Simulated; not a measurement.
## HfH3Cl2OF: geometry relaxation

The run: geometry relaxation of HfH3Cl2OF. Method and program: RKS PBE0-D4/def2-SVP.

The input holds or restrains some coordinates. It belongs to a series of runs on one base structure; here: pulled along the bonds that form and break, towards end B. Figures and captions count atoms from 1; the log counts them from 0 in places.

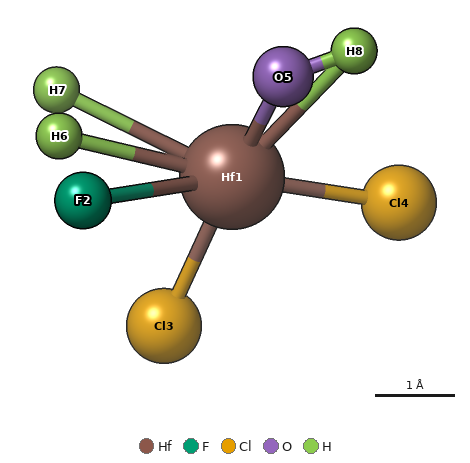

Fig. 1: The input geometry (ball-and-stick view, seen at a tilt; atoms are numbered from 1 in the order of the input). Sticks mark near contacts. Bond lengths as drawn: Cl–Hf 2.28 to 2.33 Å, F–Hf 2.54 Å, Hf–O 1.87 Å, H–Hf 2.41 to 2.51 Å and H–O 0.96 Å.

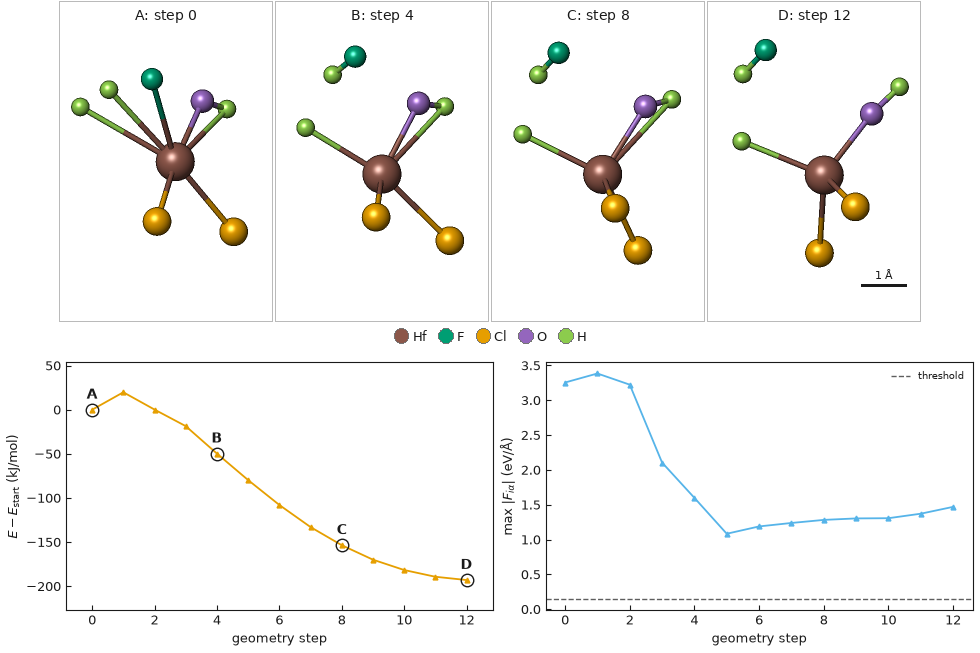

Fig. 2: Frames of the restrained relaxation (ball-and-stick view, seen at a tilt) above the curves, on which the letters mark them (the first geometry is step 0 here and step 1 in the log).

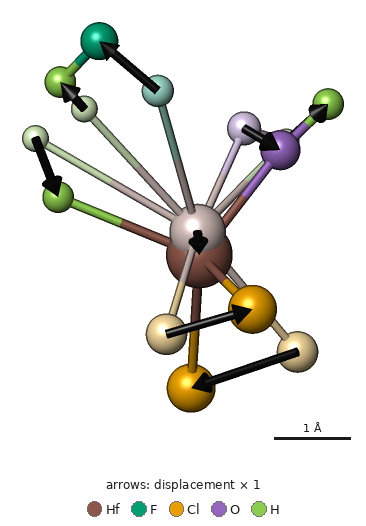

Fig. 3: Start (faint) and end (solid) with the displacements as black arrows, at true length (ball-and-stick view, seen at a tilt). The two geometries are laid on each other by the best rigid fit. The atom that moves furthest after the best rigid fit is Cl4 (1.61 Å). Largest moves by element: Cl 1.61 Å, F 1.01 Å, H 0.96 Å, O 0.61 Å, Hf 0.35 Å. Distances before and after: Hf1–F2 2.544 → 3.614 Å, Hf1–H6 2.408 → 3.204 Å, Hf1–H7 2.490 → 2.016 Å, Hf1–H8 2.508 → 2.833 Å. New bonds form: F2–H6 (1.21 → 0.91 Å). Bonds break: Hf1–F2 (2.54 → 3.61 Å). Among the angles that change: Cl3–Hf1–O5 163.9° → 112.8°, Hf1–O5–H8 121.8° → 171.9°, Cl4–Hf1–H7 152.0° → 106.6°. The energy falls by 193.0 kJ/mol in 12 geometry steps. The largest force component goes from 3.3 to 1.5 eV/Å. (Atoms are counted from 1 in the order of the input.)

The input and output of the run follow.

**Input file**
```yaml
crystal:
  periodic: [false, false, false]
  atoms:
    - { symbol: Hf, position_ang: [-0.4298, 0.3869, 0.0366] }
    - { symbol: F, position_ang: [1.0738, -1.0127, -1.4635] }
    - { symbol: Cl, position_ang: [-1.843, 0.307, -1.7473] }
    - { symbol: Cl, position_ang: [-1.3714, 2.3348, 0.9048] }
    - { symbol: O, position_ang: [1.0756, 0.5608, 1.1238] }
    - { symbol: H, position_ang: [0.4847, -1.723, -0.6777] }
    - { symbol: H, position_ang: [-0.1189, -2.0839, 0.0125] }
    - { symbol: H, position_ang: [1.1291, 1.2301, 1.8107] }
basis:
  gaussian: { orbitals: def2-SVP }
hamiltonian:
  xc: pbe0
  dispersion: d4
relax:
  f_tol: 0.15
  max_steps: 25
  restrain:
    - { distance: [0, 6], at: 2.06, k: 30.0 }
    - { distance: [5, 1], at: 0.88, k: 30.0 }
    - { distance: [0, 1], at: 3.62, k: 30.0 }
    - { distance: [5, 6], at: 1.92, k: 30.0 }
```

Run as:
```bash
dft run input.yaml --threads 2 --pin off --max-ram 3072MiB --backend cpu --events-out ev --progress --plain --runs-dir out
```

**Output**
```
The last accepted step is kept in [file] (removed where the run ends without a failure and the disk answers)
Engine: dft, x86_64-unknown-linux-gnu
Functional definition: PBE0
  parameter a = 0.25
  parameter kappa = 0.804
  parameter beta = 0.06672455060314922
  exchange = (1 - a)*pbe_x(kappa = kappa, mu = beta*pi^2/3) + a*exact_x
  correlation = pbe_c(beta = beta)
1132 factors; integrals over basis functions are off by at most 2.7e-4 eV
mean field evaluation 1: about -31135.5927 eV, gradient 6.4e1 eV
mean field evaluation 2: about -30974.7238 eV, gradient 2.8e2 eV
mean field evaluation 4: about -31142.7959 eV, gradient 2.1e1 eV
mean field evaluation 8: about -31143.5538 eV, gradient 2.2e-1 eV
mean field evaluation 16: about -31143.5540 eV, gradient 8.9e-5 eV
mean field -31143.55399231 eV, -1144.5044993581 hartree, gradient 2.5e-5 eV, S^2 0.000000; 0 other end points of the search recorded, 0 dependent functions left out
the calculation of the forces begins
reference -31143.55404928 eV, -1144.5045014520 hartree; 33, 33 occupied and 78, 78 virtual orbitals, 1132 factors
relax step   1: F+E_penalty+E_count = -31143.72608942 eV  Δ(F+E_penalty+E_count) = +0.000e0 eV  max|allowed force component| = 3.255e0 eV/Å  E_restraint = 34.91435822 eV  max|allowed force component, restraints' pulls added| = 2.624e1 eV/Å  Δτ_max = 0.0000 Å  (30 SCF iters, accepted)
  distance Hf 0 - H 6 = 2.4904 Å
  distance H 5 - F 1 = 1.2120 Å
  distance Hf 0 - F 1 = 2.5436 Å
  distance H 5 - H 6 = 0.9854 Å
these checks for a lower state are left out or cut short: starts, cluster_reference, orbital_swaps, neighbouring_geometries, increment
1132 factors; integrals over basis functions are off by at most 3.8e-4 eV
mean field -31143.35165073 eV, -1144.4970634426 hartree, gradient 1.4e-5 eV, S^2 0.000000; 0 other end points of the search recorded, 0 dependent functions left out
[... from here on the field's lines of each further geometry are left out, up to the last ...]
relax step   2: F+E_penalty+E_count = -31143.52104303 eV  Δ(F+E_penalty+E_count) = +2.050e-1 eV  max|allowed force component| = 3.385e0 eV/Å  E_restraint = 17.13921660 eV  max|allowed force component, restraints' pulls added| = 1.911e1 eV/Å  Δτ_max = 0.1950 Å  (37 SCF iters, accepted)
relax step   3: F+E_penalty+E_count = -31143.72413883 eV  Δ(F+E_penalty+E_count) = -2.031e-1 eV  max|allowed force component| = 3.224e0 eV/Å  E_restraint = 5.69489276 eV  max|allowed force component, restraints' pulls added| = 9.293e0 eV/Å  Δτ_max = 0.1945 Å  (36 SCF iters, accepted)
relax step   4: F+E_penalty+E_count = -31143.91859145 eV  Δ(F+E_penalty+E_count) = -1.945e-1 eV  max|allowed force component| = 2.106e0 eV/Å  E_restraint = 0.59473564 eV  max|allowed force component, restraints' pulls added| = 4.488e0 eV/Å  Δτ_max = 0.1946 Å  (38 SCF iters, accepted)
relax step   5: F+E_penalty+E_count = -31144.24108390 eV  Δ(F+E_penalty+E_count) = -3.225e-1 eV  max|allowed force component| = 1.599e0 eV/Å  E_restraint = 0.05237850 eV  max|allowed force component, restraints' pulls added| = 1.935e0 eV/Å  Δτ_max = 0.1937 Å  (37 SCF iters, accepted)
relax step   6: F+E_penalty+E_count = -31144.55211744 eV  Δ(F+E_penalty+E_count) = -3.110e-1 eV  max|allowed force component| = 1.084e0 eV/Å  E_restraint = 0.03471190 eV  max|allowed force component, restraints' pulls added| = 5.700e-1 eV/Å  Δτ_max = 0.1949 Å  (32 SCF iters, accepted)
relax step   7: F+E_penalty+E_count = -31144.84425861 eV  Δ(F+E_penalty+E_count) = -2.921e-1 eV  max|allowed force component| = 1.189e0 eV/Å  E_restraint = 0.04530450 eV  max|allowed force component, restraints' pulls added| = 6.134e-1 eV/Å  Δτ_max = 0.1914 Å  (31 SCF iters, accepted)
relax step   8: F+E_penalty+E_count = -31145.10387048 eV  Δ(F+E_penalty+E_count) = -2.596e-1 eV  max|allowed force component| = 1.239e0 eV/Å  E_restraint = 0.04865948 eV  max|allowed force component, restraints' pulls added| = 6.271e-1 eV/Å  Δτ_max = 0.2000 Å  (31 SCF iters, accepted)
relax step   9: F+E_penalty+E_count = -31145.31697924 eV  Δ(F+E_penalty+E_count) = -2.131e-1 eV  max|allowed force component| = 1.283e0 eV/Å  E_restraint = 0.04731852 eV  max|allowed force component, restraints' pulls added| = 5.550e-1 eV/Å  Δτ_max = 0.2000 Å  (31 SCF iters, accepted)
relax step  10: F+E_penalty+E_count = -31145.48674605 eV  Δ(F+E_penalty+E_count) = -1.698e-1 eV  max|allowed force component| = 1.304e0 eV/Å  E_restraint = 0.04602246 eV  max|allowed force component, restraints' pulls added| = 4.537e-1 eV/Å  Δτ_max = 0.2000 Å  (31 SCF iters, accepted)
relax step  11: F+E_penalty+E_count = -31145.60839523 eV  Δ(F+E_penalty+E_count) = -1.216e-1 eV  max|allowed force component| = 1.307e0 eV/Å  E_restraint = 0.04515604 eV  max|allowed force component, restraints' pulls added| = 3.152e-1 eV/Å  Δτ_max = 0.2000 Å  (31 SCF iters, accepted)
relax step  12: F+E_penalty+E_count = -31145.68753515 eV  Δ(F+E_penalty+E_count) = -7.914e-2 eV  max|allowed force component| = 1.372e0 eV/Å  E_restraint = 0.04530729 eV  max|allowed force component, restraints' pulls added| = 2.131e-1 eV/Å  Δτ_max = 0.2000 Å  (31 SCF iters, accepted)
the calculation of the forces begins
reference -31145.58117306 eV, -1144.5789968767 hartree; 33, 33 occupied and 78, 78 virtual orbitals, 1132 factors
relax step  13: F+E_penalty+E_count = -31145.72600977 eV  Δ(F+E_penalty+E_count) = -3.847e-2 eV  max|allowed force component| = 1.470e0 eV/Å  E_restraint = 0.04589860 eV  max|allowed force component, restraints' pulls added| = 1.358e-1 eV/Å  Δτ_max = 0.1989 Å  (31 SCF iters, accepted)
  distance Hf 0 - H 6 = 2.0160 Å
  distance H 5 - F 1 = 0.9127 Å
  distance Hf 0 - F 1 = 3.6136 Å
  distance H 5 - H 6 = 1.9168 Å
1132 factors; integrals over basis functions are off by at most 1.0e-3 eV
mean field -31145.58111492 eV, -1144.5789947401 hartree, gradient 1.7e-5 eV, S^2 0.000000; 1 other end points of the search recorded, 0 dependent functions left out
the calculation of the forces begins
reference -31145.58117306 eV, -1144.5789968767 hartree; 33, 33 occupied and 78, 78 virtual orbitals, 1132 factors
Total energy: -31145.72606791 eV, -1144.5843216642 hartree
Atom 0 at    -0.695046     0.543756     0.213463 Å, force     0.039062    -1.470138     0.021313 eV/Å
Atom 1 at     1.356454    -1.965469    -1.384366 Å, force     0.630610     0.358548    -0.535251 eV/Å
Atom 2 at    -1.146512     1.202786    -1.985275 Å, force    -0.004652    -0.005474    -0.011228 eV/Å
Atom 3 at    -2.316786     1.303239     1.717058 Å, force    -0.012244     0.007988    -0.016459 eV/Å
Atom 4 at     1.009009     1.078934     0.799182 Å, force     0.135850     0.076899     0.097663 eV/Å
Atom 5 at     0.676263    -2.165553    -0.809593 Å, force    -0.801900    -0.190474     0.678572 eV/Å
Atom 6 at    -0.704587    -1.469227     0.322905 Å, force     0.089293     1.295074    -0.152122 eV/Å
Atom 7 at     1.821304     1.471533     1.126526 Å, force    -0.076018    -0.072424    -0.082487 eV/Å
Dipole moment:     0.257071     0.277685     0.409059 e Å
```

**Trajectory as extended XYZ (Å, eV, eV/Å), 13 frames, from step=1 to step=13**
```
8
Properties=species:S:1:pos:R:3:forces:R:3 step=1 energy=-31143.72609
Hf   -0.4298    0.3869    0.0366    0.6615  -3.2554  -1.5460
F     1.0738   -1.0127   -1.4635   -1.0486   1.1448   1.2543
Cl   -1.8430    0.3070   -1.7473   -1.1075   0.0474  -1.7255
Cl   -1.3714    2.3348    0.9048   -0.2605   0.1806   0.3686
O     1.0756    0.5608    1.1238    1.6739   0.4949   1.1516
H     0.4847   -1.7230   -0.6777   -0.0324   0.1737  -0.1398
H    -0.1189   -2.0839    0.0125   -0.4172   1.1170   0.3676
H     1.1291    1.2301    1.8107    0.5307   0.0970   0.2692
8
Properties=species:S:1:pos:R:3:forces:R:3 step=2 energy=-31143.52104
Hf   -0.5310    0.3686    0.1465    0.8055  -3.3849  -1.2043
F     1.1838   -1.1355   -1.5676   -1.8159  -0.3037   2.2884
Cl   -1.8521    0.3074   -1.7591   -0.2019   0.0920  -0.9724
Cl   -1.3772    2.3415    0.9116   -0.7681   0.8772   0.8359
O     1.0812    0.5648    1.1297    0.7152   0.1584   0.0317
H     0.5924   -1.6513   -0.8044    0.9538   0.5039  -1.3116
H    -0.2333   -2.0272    0.1282   -0.2170   1.7879   0.0305
H     1.1363    1.2317    1.8151    0.5282   0.2692   0.3017
8
Properties=species:S:1:pos:R:3:forces:R:3 step=3 energy=-31143.72414
Hf   -0.6365    0.3354    0.2626    1.2826  -3.2244  -1.1697
F     1.2763   -1.2478   -1.6518   -0.9880  -0.0174   1.2316
Cl   -1.8451    0.3089   -1.7640    0.3820   0.0853  -0.2222
Cl   -1.3921    2.3579    0.9270   -1.0396   1.3599   1.0838
O     1.0813    0.5670    1.1228   -0.2960   0.0368  -0.4682
H     0.7203   -1.6297   -0.9493    0.6137  -0.1086  -0.7523
H    -0.3469   -1.9248    0.2378   -0.4196   1.7012   0.2344
H     1.1427    1.2331    1.8149    0.4648   0.1672   0.0628
8
Properties=species:S:1:pos:R:3:forces:R:3 step=4 energy=-31143.91859
Hf   -0.7394    0.3019    0.3750    1.6204  -2.1059  -1.3063
F     1.3749   -1.3749   -1.7373    1.0683   0.9498  -1.3209
Cl   -1.8156    0.3115   -1.7525    0.6106   0.0460   0.3096
Cl   -1.4366    2.4001    0.9744   -0.9238   1.0023   0.9960
O     1.0574    0.5686    1.1030   -0.9448   0.0601  -0.4040
H     0.8393   -1.6711   -1.0797   -1.2513  -1.0805   1.5802
H    -0.4339   -1.7679    0.3133   -0.5368   1.1726   0.4137
H     1.1540    1.2318    1.8037    0.3573  -0.0444  -0.2683
8
Properties=species:S:1:pos:R:3:forces:R:3 step=5 energy=-31144.24108
Hf   -0.7672    0.3372    0.3829    1.0437  -1.1584  -0.7596
F     1.4326   -1.4981   -1.7631    1.1874   0.7641  -1.3791
Cl   -1.7329    0.3302   -1.7576    0.4130   0.1223  -0.0713
Cl   -1.5634    2.4280    1.1181   -0.5324  -0.0461   0.6535
O     1.0272    0.5754    1.0590   -0.4755   0.3557  -0.1728
H     0.8667   -1.7372   -1.1106   -1.3458  -0.8553   1.5992
H    -0.4571   -1.6734    0.3216   -0.5945   0.9638   0.4578
H     1.1942    1.2380    1.7496    0.3041  -0.1462  -0.3277
8
Properties=species:S:1:pos:R:3:forces:R:3 step=6 energy=-31144.55212
Hf   -0.7584    0.3685    0.3535    0.6060  -0.8280  -0.4698
F     1.4370   -1.5862   -1.7487    0.4888   0.3859  -0.5601
Cl   -1.6380    0.3722   -1.8127    0.3423   0.1758  -0.1333
Cl   -1.6810    2.3722    1.2633   -0.2866  -0.5700   0.3633
O     1.0321    0.6286    0.9875   -0.2213   0.3881  -0.0755
H     0.8469   -1.7575   -1.0735   -0.6465  -0.4894   0.7782
H    -0.4896   -1.6452    0.3278   -0.5479   1.0841   0.4235
H     1.2511    1.2474    1.7027    0.2653  -0.1464  -0.3263
8
Properties=species:S:1:pos:R:3:forces:R:3 step=7 energy=-31144.84426
Hf   -0.7456    0.4119    0.3167    0.4906  -1.0351  -0.3576
F     1.4243   -1.6397   -1.7170    0.1583   0.2670  -0.1745
Cl   -1.5531    0.4327   -1.8748    0.2791   0.2025  -0.1309
Cl   -1.7866    2.2641    1.3807   -0.2267  -0.5500   0.2544
O     1.0433    0.6889    0.9239   -0.1115   0.3845  -0.0425
H     0.8196   -1.8080   -1.0427   -0.3198  -0.3423   0.3952
H    -0.5154   -1.6060    0.3517   -0.5113   1.1893   0.3396
H     1.3136    1.2561    1.6613    0.2413  -0.1158  -0.2835
8
Properties=species:S:1:pos:R:3:forces:R:3 step=8 energy=-31145.10387
Hf   -0.7381    0.4141    0.3108    0.4346  -1.0454  -0.4166
F     1.4095   -1.7082   -1.6731    0.1424   0.2432  -0.1539
Cl   -1.4412    0.5736   -1.9136    0.2404   0.1461   0.0128
Cl   -1.8883    2.1246    1.4818   -0.1364  -0.5312   0.1732
O     1.0566    0.7438    0.8618   -0.1876   0.3483  -0.0040
H     0.7898   -1.8689   -1.0100   -0.3065  -0.2990   0.3681
H    -0.5485   -1.6036    0.3690   -0.4274   1.2388   0.2391
H     1.3603    1.3245    1.5731    0.2406  -0.1008  -0.2185
8
Properties=species:S:1:pos:R:3:forces:R:3 step=9 energy=-31145.31698
Hf   -0.7315    0.4273    0.2903    0.4096  -1.0175  -0.2860
F     1.3964   -1.7759   -1.6260    0.1872   0.2468  -0.2058
Cl   -1.3637    0.7136   -1.9442    0.1929   0.0915   0.0781
Cl   -1.9953    1.9763    1.5626   -0.0161  -0.5232   0.0449
O     1.0595    0.8038    0.8168   -0.1555   0.4531   0.2144
H     0.7720   -1.9338   -0.9683   -0.3614  -0.2635   0.4124
H    -0.5818   -1.5905    0.3712   -0.3300   1.2829   0.1353
H     1.4444    1.3791    1.4976    0.0732  -0.2701  -0.3934
8
Properties=species:S:1:pos:R:3:forces:R:3 step=10 energy=-31145.48675
Hf   -0.7161    0.4449    0.2701    0.2305  -1.0630  -0.1580
F     1.3757   -1.8458   -1.5822    0.2902   0.2664  -0.2986
Cl   -1.2724    0.8405   -1.9677    0.1217   0.0541   0.0875
Cl   -2.0830    1.8124    1.6364    0.0720  -0.4537  -0.0728
O     1.0563    0.8823    0.7848   -0.0772   0.3582   0.2351
H     0.7362   -2.0057   -0.9427   -0.4680  -0.2375   0.4986
H    -0.6089   -1.5719    0.3725   -0.2127   1.3043   0.0340
H     1.5123    1.4433    1.4286    0.0434  -0.2289  -0.3257
8
Properties=species:S:1:pos:R:3:forces:R:3 step=11 energy=-31145.60839
Hf   -0.6983    0.4732    0.2496    0.0823  -1.2108  -0.0670
F     1.3481   -1.9076   -1.5388    0.3958   0.2949  -0.3958
Cl   -1.2044    0.9718   -1.9793    0.0661   0.0231   0.0616
Cl   -2.1720    1.6384    1.6791    0.1153  -0.3152  -0.1156
O     1.0527    0.9553    0.7713    0.0046   0.2929   0.2378
H     0.7062   -2.0866   -0.9098   -0.5705  -0.2064   0.5819
H    -0.6259   -1.5419    0.3694   -0.1173   1.3073  -0.0527
H     1.5938    1.4975    1.3584    0.0236  -0.1857  -0.2502
8
Properties=species:S:1:pos:R:3:forces:R:3 step=12 energy=-31145.68754
Hf   -0.6897    0.5101    0.2263    0.1088  -1.3720  -0.0114
F     1.3268   -1.9549   -1.4804    0.4942   0.3274  -0.4871
Cl   -1.1604    1.1027   -1.9876    0.0168   0.0047   0.0302
Cl   -2.2482    1.4557    1.7074    0.0672  -0.1331  -0.0827
O     1.0410    1.0250    0.7702    0.0403   0.2131   0.2105
H     0.6910   -2.1588   -0.8554   -0.6623  -0.1832   0.6446
H    -0.6554   -1.5037    0.3484   -0.0203   1.3053  -0.1050
H     1.6949    1.5239    1.2710   -0.0446  -0.1622  -0.1992
8
Properties=species:S:1:pos:R:3:forces:R:3 step=13 energy=-31145.72601
Hf   -0.6950    0.5438    0.2135    0.0391  -1.4701   0.0213
F     1.3565   -1.9655   -1.3844    0.6306   0.3585  -0.5353
Cl   -1.1465    1.2028   -1.9853   -0.0047  -0.0055  -0.0112
Cl   -2.3168    1.3032    1.7171   -0.0122   0.0080  -0.0165
O     1.0090    1.0789    0.7992    0.1358   0.0769   0.0977
H     0.6763   -2.1656   -0.8096   -0.8019  -0.1905   0.6786
H    -0.7046   -1.4692    0.3229    0.0893   1.2951  -0.1521
H     1.8213    1.4715    1.1265   -0.0760  -0.0724  -0.0825
```

**Results in brief**

| quantity | value |
| --- | --- |
| outcome | converged under the restraints of the input |
| total energy | −31145.7261 eV |
| mean-field energy | −31145.5812 eV |
| largest force (length of the vector) at the end, held atoms and coordinates included | 1.471 eV/Å |
| hardware | 2 threads of AMD EPYC (Zen 3), 16 GiB of memory available, shared host |
| wall time | 64 s (CPU time 2.1 min) |
| peak memory | 0.29 GiB |
